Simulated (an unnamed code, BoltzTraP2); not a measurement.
# Carriers in AlGaAs2 (invented, started as CuAu-ordered zincblende)

Wanted: the gap, valleys, effective masses and constant-relaxation-time transport of AlGaAs2 (invented, started as CuAu-ordered zincblende).

Method: DFT PBEsol, scalar-relativistic, plane waves, PAW, in the unnamed code.

## 1. The structure

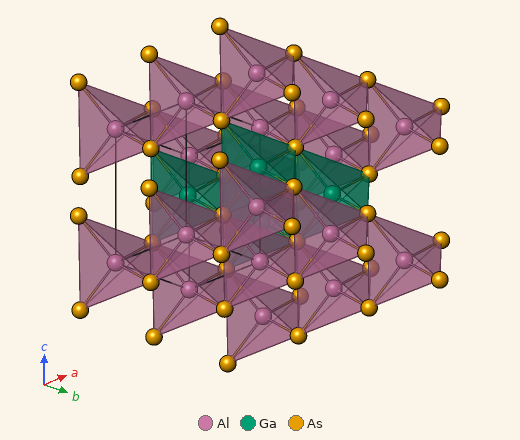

Start, viewed from a free direction; aluminium pink, gallium teal, arsenic orange. 2×2×1 cells are drawn. Some periodic images of atoms are drawn too.

## 2. A first look on a coarse mesh

A coarse mesh with broad smearing shows cheaply whether there is a gap and how far the cell is from rest. The later settings follow from it.

Input file input.yaml:

```yaml
crystal:
  lattice:
    - [3.97634, 0.0, 0.0]
    - [0.0, 3.97634, 0.0]
    - [0.0, 0.0, 5.62339]
  atoms:
    - { symbol: Al, position: [0.0, 0.0, 0.0] }
    - { symbol: Ga, position: [0.5, 0.5, 0.5] }
    - { symbol: As, position: [0.0, 0.5, 0.25] }
    - { symbol: As, position: [0.5, 0.0, 0.75] }
kpoints:
  mp_grid: { grid: [4, 4, 4] }
hamiltonian:
  xc: pbesol
scf:
  occupations: { method: gaussian, width: 0.1 }
output:
  forces: true
  stress: true
  eigenvalues: true
```

Run with:

```console
> dft run input.yaml --threads 2 --pin off --max-ram 5120MiB --backend cpu --events-out ev --progress --plain --runs-dir out
```

Numbers of over 12 decimals in the logs are rounded to 6 here.

The program printed:

```text
Engine: dft, x86_64-unknown-linux-gnu
Pseudopotentials: kind: paw
Pseudopotential: Al, paw, valence charge 3, recommended cutoff 420 eV (normal), Al.paw
Pseudopotential: Ga, paw, valence charge 13, recommended cutoff 420 eV (normal), Ga.paw
Pseudopotential: As, paw, valence charge 15, recommended cutoff 420 eV (normal), As.paw
Functional definition: PBEsol
  exchange = pbesol_x
  correlation = pbesol_c
Crystal: 4 atoms, lattice volume = 88.913 Å³
Basis set: ecut = 420 eV, 1739 PW (Γ), exchange–correlation on 54×54×80 points (8 copies of the dense FFT grid, shifted against one another)
Bands: 28, of which v1, the nominal top of the filled ones, is band 23 counted from 1 (22 counted from 0)
Symmetry: 8 space group operations
Space group: P-4m2 (ITA 115), of the structure as read, at distance tolerance 4.5e-5 Å
k-points: 18 of 64 (time reversal used)
Non-local potential: Al, projectors of the file, l = 0: 2, l = 1: 2, l = 2: 1
Non-local potential: Ga, projectors of the file, l = 0: 2, l = 1: 2, l = 2: 3, l = 3: 1
Non-local potential: As, projectors of the file, l = 0: 2, l = 1: 2, l = 2: 3, l = 3: 1
PAW form: soft (Blöchl's): semilocal exchange-correlation on the pseudo side does not see the compensation charge
PAW frozen core: Al, regenerated for the run's functional, and the local potential with it (the file was generated under x = pbe(κ = 0.804, μ = 0.219515), c = pbe(β = 0.066725))
PAW frozen core: Ga, regenerated for the run's functional, and the local potential with it (the file was generated under x = pbe(κ = 0.804, μ = 0.219515), c = pbe(β = 0.066725))
PAW frozen core: As, regenerated for the run's functional, and the local potential with it (the file was generated under x = pbe(κ = 0.804, μ = 0.219515), c = pbe(β = 0.066725))
PAW one-centre angular grid: Al, 110 points (default); XC on 64 Gauss nodes
PAW one-centre angular grid: Ga, 590 points (default); XC on 64 Gauss nodes
PAW one-centre angular grid: As, 590 points (default); XC on 64 Gauss nodes
Initial density: superposition of atomic densities (neutral atoms: chi_scale 0, normalization atom), corrected by the library's trained network
Initial wavefunctions: pseudopotential atomic-orbital guess
Functional: x = pbesol(κ = 0.804, μ = 0.123457), c = pbesol(β = 0.046)
SCF iter   1: F=—  HF=-13895.172196 eV  |F-HF|=—  |Δ(HF+E_count)|=         —  Δρ=2.38e-3  dr2=7.79e-3  ethr=1.77e-3  ⟨swp⟩=6.2  Hψ=2140  notcnv=0
preconditioner: auto → Resta (q_TF=auto, 2.445 Å⁻¹)  ε∞=3.5  [insulator: Δε(μ)=1.054 eV  Ē_g=12.653 eV  σ=0.100 eV  W_gap=1.00  n_scr=20 (ndim 8)  ℏωp=20.1 eV  f_vac=0.033  D(μ)=0.00/eV (n_scr^D=0)  ε∞_Penn≈3.5]
SCF iter   2: F=—  HF=-13895.168533 eV  |F-HF|=—  |Δ(HF+E_count)|=   3.66e-3  Δρ=1.31e-3  dr2=2.27e-3  ethr=1.69e-5  ⟨swp⟩=2.2  Hψ=1063  notcnv=0
SCF iter   3: F=—  HF=-13895.168217 eV  |F-HF|=—  |Δ(HF+E_count)|=   3.16e-4  Δρ=4.06e-4  dr2=2.38e-4  ethr=4.93e-6  ⟨swp⟩=2.9  Hψ=730  notcnv=0
SCF iter   4: F=—  HF=-13895.168247 eV  |F-HF|=—  |Δ(HF+E_count)|=   3.02e-5  Δρ=1.68e-4  dr2=3.10e-5  ethr=5.18e-7  ⟨swp⟩=2.0  Hψ=720  notcnv=0  defer=1
SCF iter   5: F=—  HF=-13895.168211 eV  |F-HF|=—  |Δ(HF+E_count)|=   3.64e-5  Δρ=9.13e-5  dr2=5.87e-6  ethr=6.74e-8  ⟨swp⟩=2.0  Hψ=718  notcnv=0  defer=1
SCF iter   6: F=—  HF=-13895.168217 eV  |F-HF|=—  |Δ(HF+E_count)|=   6.15e-6  Δρ=1.31e-5  dr2=1.48e-7  ethr=1.28e-8  ⟨swp⟩=2.0  Hψ=719  notcnv=0  defer=1
SCF iter   7: F=-13895.168217 eV  HF=-13895.168217 eV  |F-HF|=1.14e-9  |Δ(HF+E_count)|=   2.37e-7  Δρ=3.20e-6  dr2=8.25e-9  ethr=2.17e-10  ⟨swp⟩=7.8  Hψ=2363  notcnv=0
SCF 1 converged in 7 iterations: F = -13895.168217 eV  dr2 = 8.25e-9
  greatest PAW one-centre occupation: 0.999 electrons in one spin orbital (limit 2), on the As atom at site 3 (counted from 0), in its partial waves of l = 2
SCF converged after 7 iterations
Free energy (F): -13895.168217 eV
Harris-Foulkes:  -13895.168217 eV  (|F-HF|=1.14e-9)
Internal energy: -13895.168217 eV  (E = F + TS)
E sigma→0 (E₀):  -13895.168217 eV
Fermi energy:    7.933699 eV
--- Per-component energies (eV) ---
  E_band       = -581.917397
  E_kinetic    = 347.514872
  E_local      = -6288.516245  (includes V_loc(G=0)·N_el)
  E_nonlocal   = -899.513646
  E_hartree    = 3229.853830
  E_xc         = -265.733328
  E_vxc        = -246.452207  (∫ρ·V_xc dr)
  E_paw        = -5991.456594  (= ΣΔE_a)
  E_vpaw       = 45.345701  (= ΣTr[D̂ρ^β])
  E_aug_tail   = -0.000089  (compensation charges beyond the density's cutoff)
  E_ewald      = -4030.131992
  E_core_change = 2.814974  (= ΣΔE_core)
  E_smearing   = -0.000000  (= −TS)
  E_closure    = -0.000000  (closes the sum)
  Σ components = -13895.168217   (vs F -13895.168217, Δ=0.00e0)
--- Forces (eV/Å), atoms counted from 1 ---
  atom   1  Al    -0.00000000     0.00000000     0.00000000
  atom   2  Ga    -0.00000000     0.00000000     0.00000000
  atom   3  As     0.00000000     0.00000000    -0.02531511
  atom   4  As     0.00000000     0.00000000     0.02531511
  max |Σ_I F_I| component: 5.20e-17 eV/Å
--- Stress (GPa, compression-positive) ---
        2.221187       0.000000      -0.000000
        0.000000       2.221187       0.000000
       -0.000000       0.000000       1.119475
  P = ⅓ Tr σ = 1.8540 GPa (18.540 kbar)
--- Band table (eV; the first three rows and the last of 18) ---
  k-point 0: bands = [... 19 lower, 4.9063, 7.3399, 7.3966, 7.3966, 8.5309, 8.7592, 9.5072, 11.3850, ... 1 higher]
  k-point 1: bands = [... 19 lower, 5.1450, 5.7514, 6.8071, 6.8071, 8.8299, 9.7343, 10.4730, 10.7043, ... 1 higher]
  k-point 2: bands = [... 19 lower, 5.7238, 5.7238, 5.9551, 5.9551, 9.3672, 9.7599, 10.8685, 10.9414, ... 1 higher]
  k-point 17: bands = [... 19 lower, 3.8356, 4.0256, 4.2040, 4.2040, 11.7835, 11.7835, 12.3011, 12.8853, ... 1 higher]
```

The job ended after 0.84 s (2 threads of AMD EPYC 9R45, shared host; peak memory 0.39 GiB).

The column dr2 measures how far the density is from self-consistency, as an energy; F and HF (Harris–Foulkes) agree once it is small.

A gap read on the k-mesh alone can miss the band edges.

This step gave:

- free energy: -13895.1682 eV
- pressure: 1.854 GPa
- energy per atom: -3473.7921 eV
- volume per atom: 22.23 Å³
- VBM k: 0, 0, 0
- CBM k: 0, -0.5, -0.5
- gap on the ground-state mesh: 1.074 eV
- direct gap on the ground-state mesh: 1.134 eV

The cell starts compressed (1.9 GPa), and the mesh shows a gap of 1.07 eV.

## 3. Relaxation

Band edges move by tens of meV for each per cent of volume, so cell and ions are relaxed before anything is read from the bands.

input.yaml, the sections that differ from step 2:

```yaml
kpoints:
  mp_grid: { grid: [8, 8, 6] }
scf:
  occupations: { method: gaussian, width: 0.02 }
output:
  forces: true
  stress: true
  eigenvalues: true
  write_density: true
  write_potential: true
  elf: true
  volumetric_format: npy
relax:
  adjacent_minimum: "off"
  f_tol: 0.005
  max_steps: 80
  cell: { stress_tol: 0.05 }
# crystal, hamiltonian: as in step 2
```

The program printed:

```text
[...]
Crystal: 4 atoms, lattice volume = 88.913 Å³
Basis set: ecut = 420 eV, 1739 PW (Γ), exchange–correlation on 54×54×80 points (8 copies of the dense FFT grid, shifted against one another)
Bands: 28, of which v1, the nominal top of the filled ones, is band 23 counted from 1 (22 counted from 0)
Symmetry: 8 space group operations
[...]
k-points: 60 of 384 (time reversal used)
[...]
SCF iter   1: F=—  HF=-13895.277698 eV  |F-HF|=—  |Δ(HF+E_count)|=         —  Δρ=2.95e-3  dr2=1.28e-2  ethr=1.77e-3  ⟨swp⟩=6.7  Hψ=7476  notcnv=0
[...]
SCF iter   7: F=-13895.272587 eV  HF=-13895.272587 eV  |F-HF|=2.06e-8  |Δ(HF+E_count)|=   3.62e-7  Δρ=5.03e-6  dr2=1.69e-8  ethr=2.17e-10  ⟨swp⟩=11.9  Hψ=12561  notcnv=0
SCF 1 converged in 7 iterations: F = -13895.272587 eV  dr2 = 1.69e-8
[...]
relax step   1: F+E_penalty+E_count = -13895.27258740 eV  Δ(F+E_penalty+E_count) = +0.000e0 eV  max|allowed force component| = 7.218e-3 eV/Å  Δτ_max = 0.0000 Å  P = +1.764 GPa  Ω = 88.913 Å³  (7 SCF iters, dr2 threshold 1.00e-7 eV, accepted)
Crystal: 4 atoms, lattice volume = 90.736 Å³
Basis set: ecut = 420 eV, 1787 PW (Γ), exchange–correlation on 54×54×80 points (8 copies of the dense FFT grid, shifted against one another)
[...]
iter 1 solved again at ethr=2.17e-6 eV; its pass at ethr=3.10e-3 eV (dr2=9.99e-4 eV) is discarded
[...]
SCF iter   5: F=-13895.283506 eV  HF=-13895.283506 eV  |F-HF|=2.39e-7  |Δ(HF+E_count)|=   2.27e-6  Δρ=1.33e-5  dr2=2.09e-7  ethr=8.70e-10  ⟨swp⟩=6.3  Hψ=11258  notcnv=0
SCF 2 converged in 5 iterations: F = -13895.283506 eV  dr2 = 2.09e-7
relax step   2: F+E_penalty+E_count = -13895.28350639 eV  Δ(F+E_penalty+E_count) = -1.092e-2 eV  max|allowed force component| = 4.257e-3 eV/Å  Δτ_max = 0.0006 Å  P = +0.237 GPa  Ω = 90.736 Å³  energy of the carried Pulay correction = -3.367e-4 eV  (5 SCF iters, dr2 threshold 4.00e-7 eV, accepted)
Crystal: 4 atoms, lattice volume = 91.025 Å³
[...]
SCF iter   4: F=-13895.283677 eV  HF=-13895.283677 eV  |F-HF|=7.07e-8  |Δ(HF+E_count)|=   1.99e-8  Δρ=8.93e-6  dr2=6.93e-8  ethr=3.06e-10  ⟨swp⟩=9.7  Hψ=13289  notcnv=0
SCF 3 converged in 4 iterations: F = -13895.283677 eV  dr2 = 6.93e-8
  Residual-converged pass: ⟨swp⟩=1.0  Hψ=1922  notcnv=0  max |occ|·‖R‖ = 7.0e-9 eV (tolerance 1.0e-8 eV)  dr2=6.93e-8  dr2_onsite=7.95e-9  max |Δocc| = 1.4e-287
relax step   3: F+E_penalty+E_count = -13895.28367704 eV  Δ(F+E_penalty+E_count) = -1.707e-4 eV  max|allowed force component| = 7.379e-4 eV/Å  Δτ_max = 0.0004 Å  P = +0.009 GPa  Ω = 91.025 Å³  energy of the carried Pulay correction = -3.895e-4 eV  (4 SCF iters, dr2 threshold 1.41e-7 eV, accepted)
[...]
SCF iter   7: F=-13895.284089 eV  HF=-13895.284089 eV  |F-HF|=9.09e-12  |Δ(HF+E_count)|=  4.04e-10  Δρ=6.31e-8  dr2=1.30e-12  ethr=1.00e-12  ⟨swp⟩=5.8  Hψ=7353  notcnv=0
SCF 4 converged in 7 iterations: F = -13895.284089 eV  dr2 = 1.30e-12
relax step   4: F+E_penalty+E_count = -13895.28408915 eV  Δ(F+E_penalty+E_count) = -4.121e-4 eV  max|allowed force component| = 7.366e-4 eV/Å  Δτ_max = 0.0000 Å  P = +0.013 GPa  Ω = 91.025 Å³  stress off target by 1.42e-2 GPa  SCF on the basis re-selected at this cell (its energy is not comparable with the rows above)  (7 SCF iters)
basis re-selected at this cell: Δ(F+E_penalty+E_count) = -4.121e-4 eV, ΔP = +0.004 GPa vs the last step (what re-selecting the basis moved, of the pressure what is left beyond the Pulay correction that the steps carried, after the strain that the cell walked since its last selection, with what the two solves' SCF thresholds leave and, on support functions, any second-order correction that the steps lacked; it is no m [...]
SCF converged after 7 iterations
Free energy (F): -13895.284089 eV
[...]
Internal energy: -13895.284089 eV  (E = F + TS)
E sigma→0 (E₀):  -13895.284089 eV
Fermi energy:    7.591444 eV
[...]
--- Forces (eV/Å), atoms counted from 1 ---
  atom   1  Al    -0.00000000    -0.00000000     0.00000000
  atom   2  Ga    -0.00000000    -0.00000000     0.00000000
  atom   3  As     0.00000000     0.00000000     0.00073663
  atom   4  As     0.00000000     0.00000000    -0.00073663
  max |Σ_I F_I| component: 3.30e-17 eV/Å
--- Stress (GPa, compression-positive) ---
        0.014213       0.000000      -0.000000
        0.000000       0.014213       0.000000
       -0.000000       0.000000       0.011289
  P = ⅓ Tr σ = 0.0132 GPa (0.132 kbar)
--- Band table (eV; the first three rows and the last of 60) ---
  k-point 0: bands = [... 19 lower, 4.6656, 7.0462, 7.0868, 7.0868, 8.0958, 8.4987, 9.1654, 11.0673, ... 1 higher]
  k-point 1: bands = [... 19 lower, 4.7702, 6.0887, 6.8021, 6.8021, 8.4145, 9.0704, 9.5511, 10.7119, ... 1 higher]
  k-point 2: bands = [... 19 lower, 5.0756, 5.0756, 6.2024, 6.2024, 8.7232, 9.7652, 10.0265, 10.5327, ... 1 higher]
  k-point 59: bands = [... 19 lower, 3.6405, 3.8188, 4.0017, 4.0017, 11.4857, 11.4857, 11.8830, 12.4897, ... 1 higher]
--- Relaxed structure (3 steps of the walk, 3 accepted, 1 SCFs on fresh bases) ---
  F+E_penalty+E_count = -13895.28408915 eV   max|allowed force component| = 7.366e-4 eV/Å   (the final SCF, on the basis selected at the relaxed cell)
  cell:  # Å, volume = 91.0248 Å³
    - [4.009491, 0, 0.0]
    - [0, 4.009491, 0.0]
    - [0.0, 0.0, 5.662146]
  atoms:
    - { symbol: Al, position: [0, 0.0, 0] }
    - { symbol: Ga, position: [0.5, 0.5, 0.5] }
    - { symbol: As, position: [0, 0.5, 0.249820] }
    - { symbol: As, position: [0.5, 0.0, 0.750180] }
```

Wall time 10 s (2 threads); peak memory 0.51 GiB; 20 s of CPU time.

The steps of the relaxation:

```csv
step,energy less that of the first step (eV),largest force component (eV/Å),pressure (GPa),volume (Å³)
1,0.0000,0.0072,1.76,88.91
2,-0.0109,0.0043,0.24,90.74
3,-0.0111,0.0007,0.01,91.02
4*,-0.0115,0.0007,0.01,91.02
```

Relaxation steps marked * repeat the geometry before them on a plane-wave basis chosen anew for their cell, so energy and pressure can jump there.

Forces are held to the 8 operations that the run works with; a distortion that breaks them can't arise in this run.

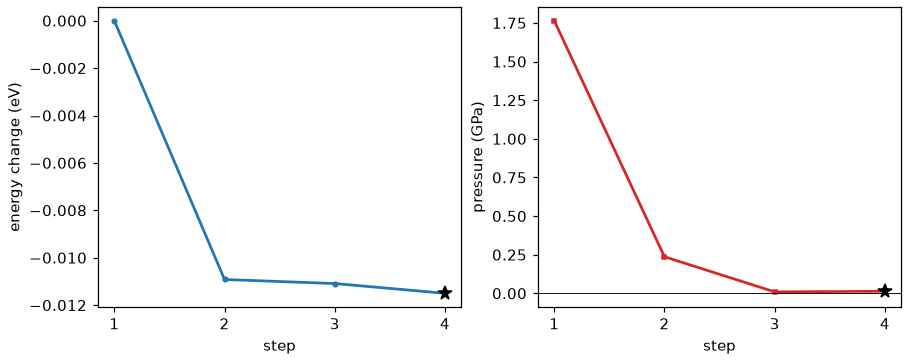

Energy and pressure along the relaxation. Stars mark steps on a basis chosen anew.

```csv
"conventional cell, symmetrised",before,after,change
a (Å),3.976,4.009,+0.8 %
b (Å),3.976,4.009,+0.8 %
c (Å),5.623,5.662,+0.7 %
volume (Å³/atom),22.23,22.76,+2.4 %
```

The relaxed structure:

```xyz
4
Lattice="4.0095 0.0000 0.0000 0.0000 4.0095 0.0000 0.0000 0.0000 5.6621" Properties=species:S:1:pos:R:3 pbc="T T T"
Al    0.0000    0.0000    0.0000
Ga    2.0047    2.0047    2.8311
As    0.0000    2.0047    1.4145
As    2.0047    0.0000    4.2476
```

This step gave:

```yaml
free_energy: -13895.2841 eV
pressure: 0.01324 GPa
energy_per_atom: -3473.8210 eV
volume_per_atom: 22.76 Å³
cbm_k: 0, 0, 0
gap_on_the_ground_state_mesh: 1.009 eV
direct_gap_on_the_ground_state_mesh: 1.009 eV
```

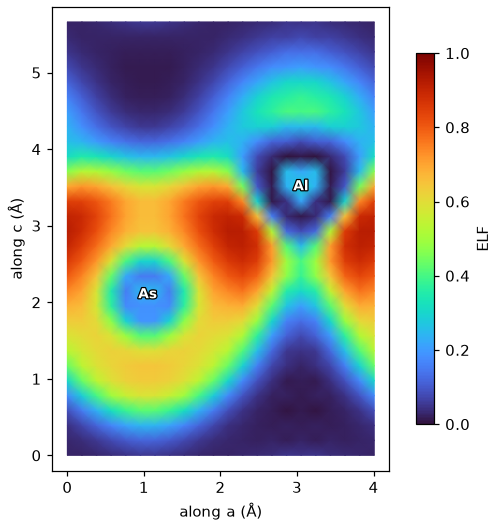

ELF in the ac plane at fractional y = 0.000, with atoms of Al and As within 0.2 Å of it. It is the smooth field of the valence electrons, not physical close to the nuclei. The map starts off the cell's origin, so that atoms lie inside it.

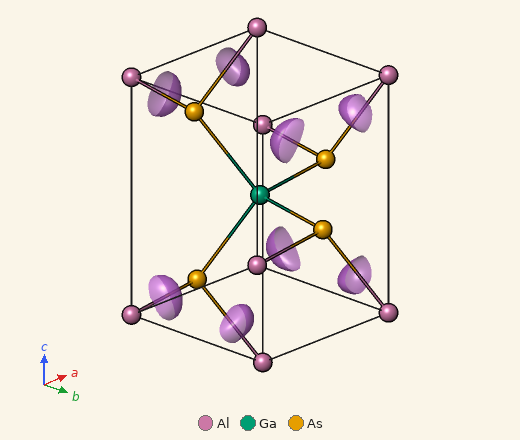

Surface of ELF = 0.84.

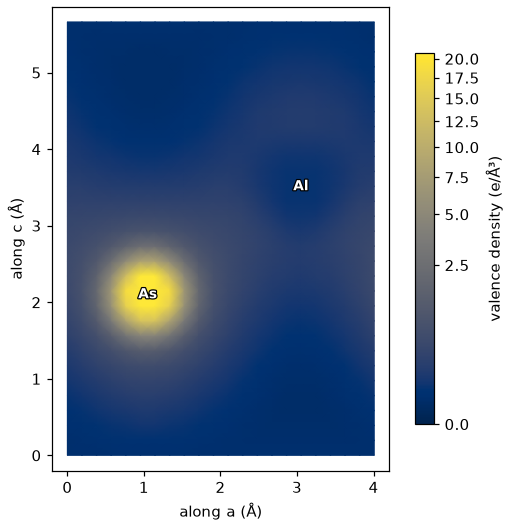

Valence density in the ac plane at fractional y = 0.000, with atoms of Al and As within 0.2 Å of it. It is the smooth field of the valence electrons, not physical close to the nuclei. The map starts off the cell's origin, so that atoms lie inside it. The colour scale is stretched toward low values.

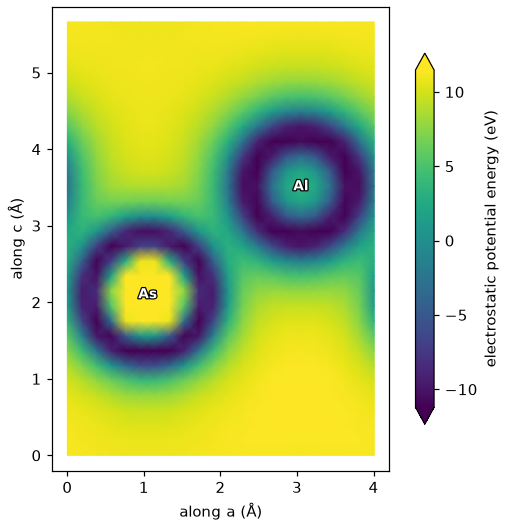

Electrostatic potential energy in the ac plane at fractional y = 0.000, with atoms of Al and As within 0.2 Å of it. With pseudopotentials it is smooth inside the atoms' cores, unlike the true potential. The map starts off the cell's origin, so that atoms lie inside it.

## 4. Tighter thresholds

The runs that follow take small differences, which need a base closer to rest than an ordinary relaxation gives.

Input file input.yaml:

```yaml
crystal:
  lattice:
    - [4.0094913991, 0.0, 0.0]
    - [0.0, 4.0094913991, 0.0]
    - [0.0, 0.0, 5.6621462724]
  atoms:
    - { symbol: Al, position: [0.0, 0.0, 0.0] }
    - { symbol: Ga, position: [0.5, 0.5, 0.5] }
    - { symbol: As, position: [0.0, 0.5, 0.2498196109] }
    - { symbol: As, position: [0.5, 0.0, 0.7501803891] }
kpoints:
  mp_grid: { grid: [8, 8, 6] }
hamiltonian:
  xc: pbesol
scf:
  occupations: { method: fixed }
output:
  forces: true
  stress: true
  eigenvalues: true
relax:
  adjacent_minimum: "off"
  f_tol: 0.001
  max_steps: 60
  cell: { stress_tol: 0.01 }
```

The program printed:

```text
[...]
Crystal: 4 atoms, lattice volume = 91.025 Å³
Basis set: ecut = 420 eV, 1787 PW (Γ), exchange–correlation on 54×54×80 points (8 copies of the dense FFT grid, shifted against one another)
Bands: 28, of which v1, the nominal top of the filled ones, is band 23 counted from 1 (22 counted from 0)
Symmetry: 8 space group operations
[...]
k-points: 60 of 384 (time reversal used)
[...]
--- Relaxed structure (2 steps of the walk, 2 accepted, 1 SCFs on fresh bases) ---
[...]
cell:  # Å, volume = 91.0396 Å³
    - [4.009779, 0, 0]
    - [0, 4.009779, 0.0]
    - [0, 0.0, 5.662256]
  atoms:
    - { symbol: Al, position: [0, 0, 0.0] }
    - { symbol: Ga, position: [0.5, 0.5, 0.5] }
    - { symbol: As, position: [0, 0.5, 0.249831] }
    - { symbol: As, position: [0.5, 0, 0.750169] }
[key lines of the parts left out:]
SCF converged after 6 iterations
Free energy (F): -13895.284090 eV
Fermi energy:    7.084777 eV
P = ⅓ Tr σ = 0.0017 GPa (0.017 kbar)
```

It took 7.1 s on 2 threads; peak memory 0.5 GiB.

Little changed from the start: no atom moved by 0.005 Å and no cell edge by 0.1 %.

Numbers from this step:

- pressure: 0.001663 GPa
- gap on the ground-state mesh: 1.008 eV
- direct gap on the ground-state mesh: 1.008 eV

(Continued in part 2 of 3.)

[Launcher and loader lines and one remark on files are left out of these logs.]

[Logs are printed without paths, hosts, clocks, repeated set-up lines and the standing remarks that a program may print on its own settings, such as how far it seeks lower states.]

[Hosts, paths, dates, database ids (printed as entryN), source tags and the programs' standing remarks are cut or masked in the printed files.]
